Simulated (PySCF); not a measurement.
# Polarizability calculation, with input and output: BN

- system: BN (boron nitride), multiplicity 3
- method: BP86/aug-pc-1, UKS (PySCF 2.14.0)

The geometry comes from this level: GFN2-xTB.

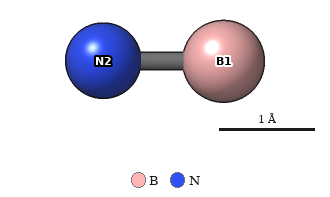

Fig. 1: The input geometry (ball-and-stick view, seen on its broad side; atoms are numbered from 1 in the order of the input). Bond lengths as drawn: B–N 1.27 Å.

## Input file (run.py)
```python
import numpy
from pyscf import gto, dft
from pyscf.prop.polarizability import uks

system = gto.M(
    atom='''
B    0.000000   0.000000   0.000000
N    0.000000   0.000000   1.268430
''',
    spin=2,
    max_memory=1860,
    charge=0,
    basis='aug-pc-1',
    verbose=3,
)

calc0 = dft.UKS(system)
calc0.xc = 'bp86'
calc0.conv_tol = 1e-10
calc0.grids.level = 4
calc0.kernel()
if not calc0.converged:
    calc0 = calc0.newton().run(calc0.mo_coeff, calc0.mo_occ)

e_final = calc0.e_tot
print('E = %.10f Eh' % e_final)
pol = uks.Polarizability(calc0)
alpha = pol.polarizability()
print('isotropic polarizability %.4f bohr^3' % (numpy.trace(alpha) / 3))
alpha_w = pol.polarizability_with_freq(freq=0.0774)
```

Run on 1 thread of Arm Neoverse V2, 24 GiB of memory available, shared host.

Launch command:
```bash
OMP_NUM_THREADS=1 python run.py
```

## What the program printed
```
WARN: HOMO -0.235898888518065 >= LUMO -0.325692972716118

converged SCF energy = -79.3955044586916  <S^2> = 2.00313  2S+1 = 3.0020859
E = -79.3955044587 Eh
isotropic polarizability 22.4563 bohr^3
```

## Key numbers

```tsv
quantity	value
outcome	converged
total energy	−79.395504 hartree
basis functions	46
⟨S²⟩	2.003
dipole moment	1.89 D
wall time	13 s
peak memory	0.29 GiB
```
